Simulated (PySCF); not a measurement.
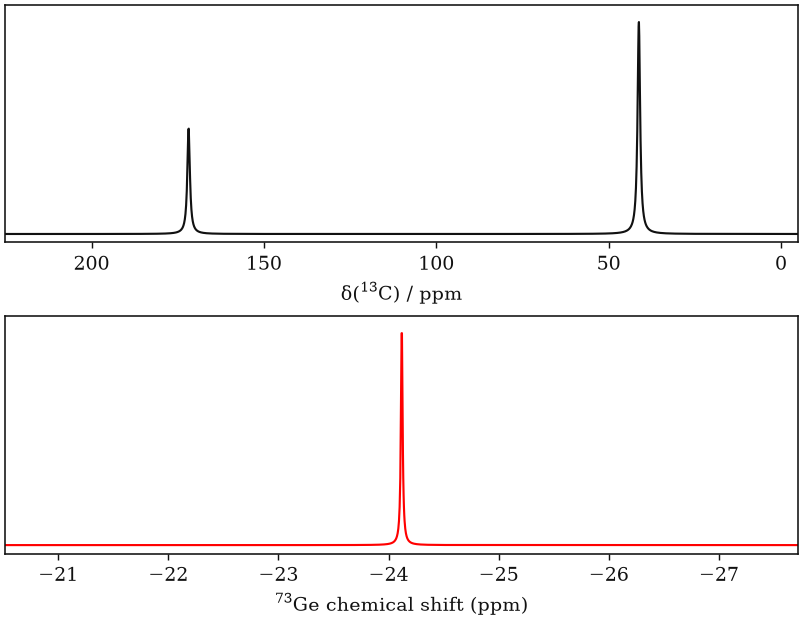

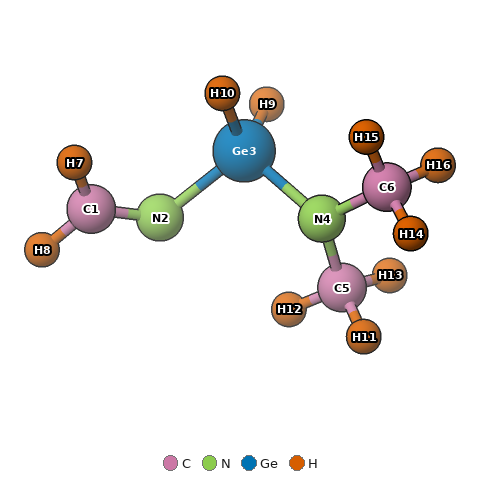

Spectrum and numbered structure of C₃H₁₀GeN₂, SMILES C=[N][GeH2][N](C)C, singlet. GIAO shifts, B3LYP/pcSseg-1 with PySCF, at a PBE0-D3(BJ)/def2-SVP geometry (no frequency check), against TMS for ¹³C and GeMe₄ for ⁷³Ge computed at the same level. Gas phase, fully decoupled, line heights follow the number of nuclei, widths are arbitrary (no quadrupolar broadening); values of one conformer, averaged over nuclei that symmetry, rotation about single bonds or inversion at nitrogen exchange, these motions taken as fast; other conformers aren't averaged in.

### Assign the ¹³C signals to the numbered atoms.

```
δ (ppm)  nuclei   atoms
  171.8       1      C1
   41.2       2  C5, C6
```

### Where does the ⁷³Ge line lie?

At −24.1 ppm (Ge3).

Note: relativity, spin-orbit coupling included, is left out, which matters for Ge nuclei and their neighbours.

The B3LYP/pcSseg-1 NMR shielding run behind this (16 atoms in its input) took 17 s (wall time) on one thread of AMD EPYC 9B14, with a peak memory of 0.89 GiB. The host was shared, so the time is rough.
